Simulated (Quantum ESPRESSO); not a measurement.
# Bands of PtS₂ along high-symmetry lines

A single layer of PtS₂ with a hexagonal cell, 2.5 Å from its lowest to its highest nuclei, a = 3.574 Å in the plane. The bands below were computed with PBE in Quantum ESPRESSO (a plane-wave cutoff of 1034 eV). Dots are the computed points. Zero is the top of the valence band.

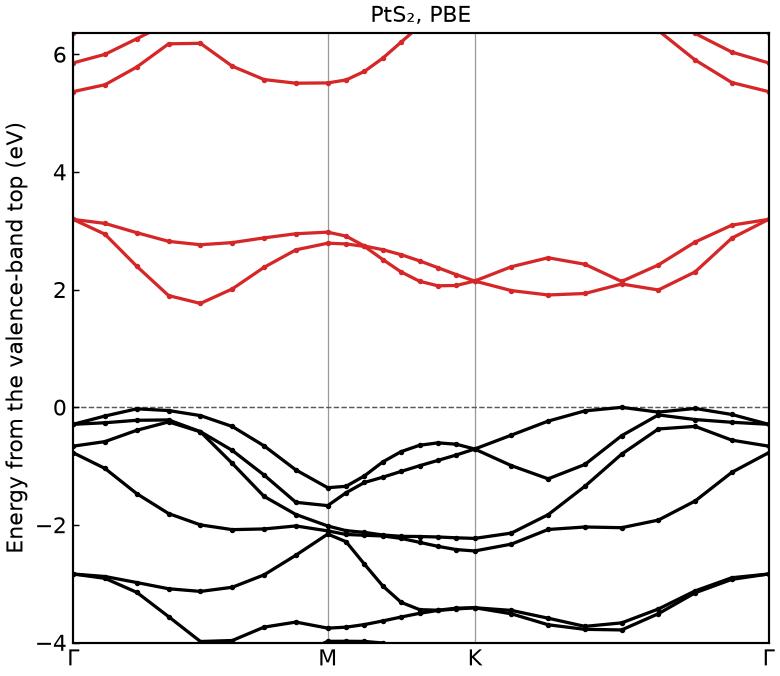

Along this path the valence-band top lies between K and Γ (about 50 % of the way from K) and the conduction-band bottom between Γ and M (about 50 % of the way from Γ). That makes an indirect gap of 1.77 eV. Vertical transitions start at 1.91 eV, between Γ and M (about 50 % of the way from Γ). Gaps from PBE tend to fall short of measured ones, often by a third or more. Spin–orbit coupling is left out.

Measured cost of this study's runs, whether or not they are used above (Quantum ESPRESSO's pw.x, PBE, PtS2, 3 atoms, cutoff 76 Ry), all on 8 MPI ranks of Arm Neoverse V1, shared host:

| run | k-mesh | wall time |
| --- | --- | --- |
| SCF | 12×12×1 | 34 s |
| bands at fixed density | – | 13 s |

Each time is that of one step. Some steps read the files of earlier runs, which need not all be listed here.

[This study's Quantum ESPRESSO runs used version 7.5.]
